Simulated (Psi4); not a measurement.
## Single-point calculation of SnCl2F2

The run: single-point calculation of SnCl2F2, SMILES [F][Sn]([F])([Cl])[Cl]. Method and program: PBE0/def2-SVP, RKS, core potentials def2 (Psi4 1.11).

The geometry comes from this level: PBE0-D4/def2-TZVP.

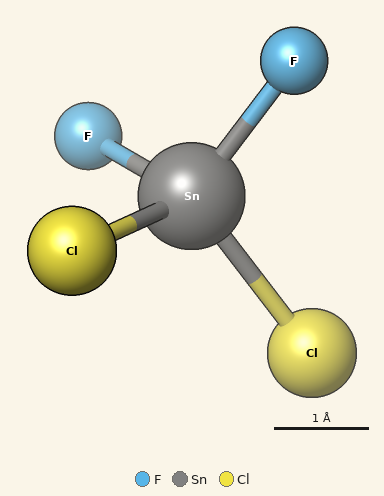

The input geometry (ball-and-stick view, seen at a tilt). Sticks mark near contacts. Bond lengths as drawn: Cl–Sn 2.27 Å and F–Sn 1.89 Å.

The input (cl2f2sn.py):
```python
import psi4

psi4.set_memory('1600 MB')
psi4.set_num_threads(1)
psi4.core.set_output_file('psi4.out', False)

molecule = psi4.geometry("""
0 1
F     -0.136000    -0.318500     1.871500
Sn     0.031600    -0.036600     0.013600
F      1.509000    -1.080200    -0.523100
Cl    -1.837700    -0.793000    -1.030000
Cl     0.483000     2.154700    -0.373400
symmetry c1
""")

psi4.set_options(dict(basis='def2-SVP', reference='rks', scf_type='df', diis_max_vecs=4))

e, wfn = psi4.energy('pbe0', return_wfn=True)
print(f'pbe0 energy: {e:.10f} Eh')
for k, v in sorted(psi4.core.scalar_variables().items()):
    print(f'{k:45s} {v:18.10f}')
```

Launch command:
```bash
python cl2f2sn.py
```

What the program printed:
```
=> Loading Basis Set <=

    Name: DEF2-SVP
    Role: ORBITAL
    Keyword: BASIS

    !!!  WARNING: ECP capability is in beta. Please check occupations closely.  !!!

         ---------------------------------------------------------
                                   SCF
                              RKS Reference
                        1 Threads,   1525 MiB Core
         ---------------------------------------------------------

  ==> Geometry <==

    Molecular point group: c1
    Full point group: C1

    Geometry (in Angstrom), charge = 0, multiplicity = 1:

       Center              X                  Y                   Z               Mass
    ------------   -----------------  -----------------  -----------------  -----------------
         F           -0.059196804591    -0.391603229813     1.967301816876    18.998403162730
         SN           0.108403195409    -0.109703229813     0.109401816876   119.902201630000
         F            1.585803195409    -1.153303229813    -0.427298183124    18.998403162730
         CL          -1.760896804591    -0.866103229813    -0.934198183124    34.968852682000
         CL           0.559803195409     2.081596770187    -0.277598183124    34.968852682000

  Running in c1 symmetry.

  Rotational constants: A =      0.07203  B =      0.04968  C =      0.04194 [cm^-1]
  Rotational constants: A =   2159.35184  B =   1489.43231  C =   1257.22390 [MHz]
  Nuclear repulsion =  435.160608896010217

  Charge       = 0
  Multiplicity = 1
  Electrons    = 74
  Nalpha       = 37
  Nbeta        = 37

  ==> Algorithm <==

  SCF Algorithm Type is DF.
  DIIS enabled.
  MOM disabled.
  Fractional occupation disabled.
  Guess Type is SAD.
  Energy threshold   = 1.00e-06
  Density threshold  = 1.00e-06
  Integral threshold = 1.00e-12

  ==> Primary Basis <==

  Basis Set: DEF2-SVP
    Blend: DEF2-SVP
    Number of shells: 38
    Number of basis functions: 90
    Number of Cartesian functions: 96
    Spherical Harmonics?: true
    Max angular momentum: 2

  Core potential: DEF2-SVP
    Number of shells: 4
    Number of ECP primitives: 18
    Number of ECP core electrons: 28
    Max angular momentum: 3

  ==> DFT Potential <==

   => LibXC <=

    Version 7.1.2

   => Composite Functional: PBE0 <=

    PBE0 Hyb-GGA Exchange-Correlation Functional

    Deriv               =              1
    GGA                 =           TRUE
    Meta                =          FALSE

    Exchange Hybrid     =           TRUE
    MP2 Hybrid          =          FALSE

   => Exchange Functionals <=

    0.7500   Perdew, Burke & Ernzerhof

   => Exact (HF) Exchange <=

    0.2500               HF

   => Correlation Functionals <=

    1.0000   Perdew, Burke & Ernzerhof

   => LibXC Density Thresholds  <==

    XC_HYB_GGA_XC_PBEH:  1.00E-15

   => Molecular Quadrature <=

    Radial Scheme          =       TREUTLER
    Pruning Scheme         =           NONE
    Nuclear Scheme         =       TREUTLER

    Blocking Scheme        =         OCTREE
    BS radius alpha        =              1
    Pruning alpha          =              1
    Radial Points          =             75
    Spherical Points       =            302
    Total Points           =         106930
    Total Blocks           =            886
    Max Points             =            256
    Max Functions          =             86
    Weights Tolerance      =       1.00E-15

   => Loading Basis Set <=

    Name: (DEF2-SVP AUX)
    Role: JKFIT
    Keyword: DF_BASIS_SCF

  ==> Integral Setup <==

  DFHelper Memory: AOs need 0.040 GiB; user supplied 0.933 GiB.
  SCF_SUBTYPE=INCORE selected. In-core MEM_DF algorithm will be used.
  Using in-core AOs.

  ==> MemDFJK: Density-Fitted J/K Matrices <==

    J tasked:                   Yes
    K tasked:                   Yes
    wK tasked:                   No
    Memory [MiB]:               954
    Algorithm:                 Core
    Schwarz Cutoff:           1E-12
    Mask sparsity (%):       7.3086
    Fitting Condition:        1E-10

   => Auxiliary Basis Set <=

  Basis Set: (DEF2-SVP AUX)
    Blend: DEF2-UNIVERSAL-JKFIT
    Number of shells: 172
    Number of basis functions: 628
    Number of Cartesian functions: 805
    Spherical Harmonics?: true
    Max angular momentum: 5

  Cached 100.0% of DFT collocation blocks in 0.185 [GiB].

  Minimum eigenvalue in the overlap matrix is 2.6999072866E-02.
  Reciprocal condition number of the overlap matrix is 7.9775865773E-03.
    Using symmetric orthogonalization.

  ==> Pre-Iterations <==

  SCF Guess: Superposition of Atomic Densities via on-the-fly atomic UHF (no occupation information).

   -------------------------
    Irrep   Nso     Nmo
   -------------------------
     A         90      90
   -------------------------
    Total      90      90
   -------------------------

  ==> Iterations <==

                           Total Energy        Delta E     RMS |[F,P]|

   @DF-RKS iter SAD: -1332.00802276888362   -1.33201e+03   0.00000e+00
   @DF-RKS iter   1: -1333.44775204765006   -1.43973e+00   6.68939e-03 DIIS/ADIIS
   @DF-RKS iter   2: -1333.24656095733985    2.01191e-01   1.09530e-02 DIIS/ADIIS
   @DF-RKS iter   3: -1333.57309896961669   -3.26538e-01   1.09525e-03 DIIS/ADIIS
   @DF-RKS iter   4: -1333.57726371620333   -4.16475e-03   2.17418e-04 DIIS/ADIIS
   @DF-RKS iter   5: -1333.57734709923216   -8.33830e-05   1.40451e-04 DIIS/ADIIS
   @DF-RKS iter   6: -1333.57740117251706   -5.40733e-05   2.34780e-05 DIIS
   @DF-RKS iter   7: -1333.57740187414220   -7.01625e-07   1.80879e-05 DIIS
   @DF-RKS iter   8: -1333.57740283857834   -9.64436e-07   1.98592e-06 DIIS
   @DF-RKS iter   9: -1333.57740284828969   -9.71136e-09   9.95251e-07 DIIS
  Energy and wave function converged.

  ==> Post-Iterations <==

   Electrons on quadrature grid:
      Ntotal   =   73.9998167132 ; deviation = -1.833e-04

    Orbital Energies [Eh]
    ---------------------

    Doubly Occupied:

       1A   -101.719786     2A   -101.719754     3A    -24.770140
       4A    -24.770133     5A     -9.571167     6A     -9.571148
       7A     -7.311135     8A     -7.311122     9A     -7.303204
      10A     -7.303195    11A     -7.303189    12A     -7.303184
      13A     -5.252145    14A     -3.587304    15A     -3.586086
      16A     -3.585453    17A     -1.221575    18A     -1.208573
      19A     -1.158621    20A     -1.150216    21A     -1.149720
      22A     -1.128769    23A     -1.099706    24A     -0.880055
      25A     -0.864872    26A     -0.575946    27A     -0.476827
      28A     -0.469761    29A     -0.467427    30A     -0.432975
      31A     -0.429544    32A     -0.427753    33A     -0.412543
      34A     -0.382595    35A     -0.380324    36A     -0.374153
      37A     -0.370605

    Virtual:

      38A     -0.115846    39A      0.005110    40A      0.016437
      41A      0.034972    42A      0.122694    43A      0.185812
      44A      0.229915    45A      0.238801    46A      0.314778
      47A      0.336171    48A      0.421167    49A      0.455429
      50A      0.496484    51A      0.573848    52A      0.615409
      53A      0.737476    54A      0.745126    55A      0.747226
      56A      0.750903    57A      0.753250    58A      0.788005
      59A      0.789592    60A      0.795304    61A      0.843671
      62A      0.872830    63A      0.913193    64A      0.932642
      65A      0.942046    66A      1.020993    67A      1.188485
      68A      1.194805    69A      1.210370    70A      1.253326
      71A      1.276040    72A      1.280168    73A      1.367230
      74A      1.390806    75A      1.677951    76A      1.706521
      77A      3.053030    78A      3.074599    79A      3.076924
      80A      3.080063    81A      3.085362    82A      3.110776
      83A      3.114623    84A      3.145729    85A      3.204891
      86A      3.212676    87A     15.148272    88A     15.205593
      89A     15.212076    90A     51.864578

    Final Occupation by Irrep:
              A
    DOCC [    37 ]
    NA   [    37 ]
    NB   [    37 ]

  @DF-RKS Final Energy: -1333.57740284828969

   => Energetics <=

    Nuclear Repulsion Energy =            435.1606088960102170
    One-Electron Energy =               -2792.5362261558907448
    Two-Electron Energy =                1095.8522395427442007
    DFT Exchange-Correlation Energy =     -72.0540251311533524
    Empirical Dispersion Energy =           0.0000000000000000
    VV10 Nonlocal Energy =                  0.0000000000000000
    Total Energy =                      -1333.5774028482896938

Computation Completed

Properties will be evaluated at   0.000000,   0.000000,   0.000000 [a0]

Properties computed using the SCF density matrix

 Multipole Moments:

 ------------------------------------------------------------------------------------
     Multipole            Electronic (a.u.)      Nuclear  (a.u.)        Total (a.u.)
 ------------------------------------------------------------------------------------

 L = 1.  Multiply by 2.5417464519 to convert [e a0] to [Debye]
 Dipole X            :          7.7905263           -8.1149820           -0.3244557
 Dipole Y            :         -7.8839645            8.2122981            0.3283336
 Dipole Z            :          7.8625202           -8.1894410           -0.3269208
 Magnitude           :                                                    0.5656427

 ------------------------------------------------------------------------------------

	total time  =          3 seconds =       0.05 minutes
```

Standard output:
```
pbe0 energy: -1333.5774028483 Eh
CURRENT ENERGY                                  -1333.5774028483
CURRENT REFERENCE ENERGY                        -1333.5774028483
DD SOLVATION ENERGY                                 0.0000000000
DFT FUNCTIONAL TOTAL ENERGY                     -1333.5774028483
DFT TOTAL ENERGY                                -1333.5774028483
DFT VV10 ENERGY                                     0.0000000000
DFT XC ENERGY                                     -72.0540251312
GRID ELECTRONS ALPHA                               36.9999083566
GRID ELECTRONS BETA                                36.9999083566
GRID ELECTRONS TOTAL                               73.9998167132
NUCLEAR REPULSION ENERGY                          435.1606088960
ONE-ELECTRON ENERGY                             -2792.5362261559
PCM POLARIZATION ENERGY                             0.0000000000
PE ENERGY                                           0.0000000000
SCF ITERATION ENERGY                            -1333.5774028483
SCF ITERATIONS                                      9.0000000000
SCF TOTAL ENERGY                                -1333.5774028483
TWO-ELECTRON ENERGY                              1095.8522395427
XC GRID RADIAL POINTS                              75.0000000000
XC GRID SPHERICAL POINTS                          302.0000000000
XC GRID TOTAL POINTS                           106930.0000000000
```

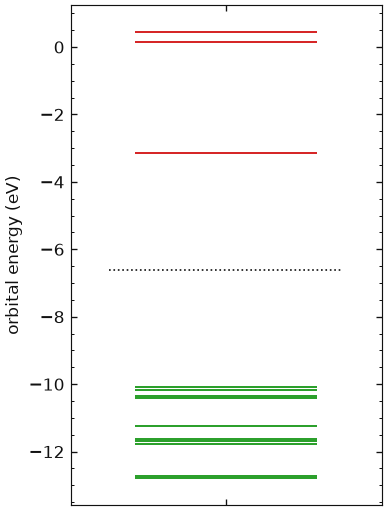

Orbital energies near the frontier; the dotted line parts filled from empty levels, and levels within 0.02 eV of each other stand side by side. Highest filled −10.08 eV, lowest empty −3.15 eV, 6.93 eV apart.

Summary:

```json
{"quantity": "outcome", "value": "converged"}
{"quantity": "total energy", "value": "−1333.577403 hartree"}
{"quantity": "basis functions", "value": "90"}
{"quantity": "HOMO", "value": "−10.08 eV"}
{"quantity": "LUMO", "value": "−3.15 eV"}
{"quantity": "dipole moment", "value": "1.44 D"}
{"quantity": "hardware", "value": "1 thread of Intel Xeon (Granite Rapids), 16 GiB of memory available, shared host"}
{"quantity": "wall time", "value": "3.6 s"}
{"quantity": "peak memory", "value": "0.44 GiB"}
```
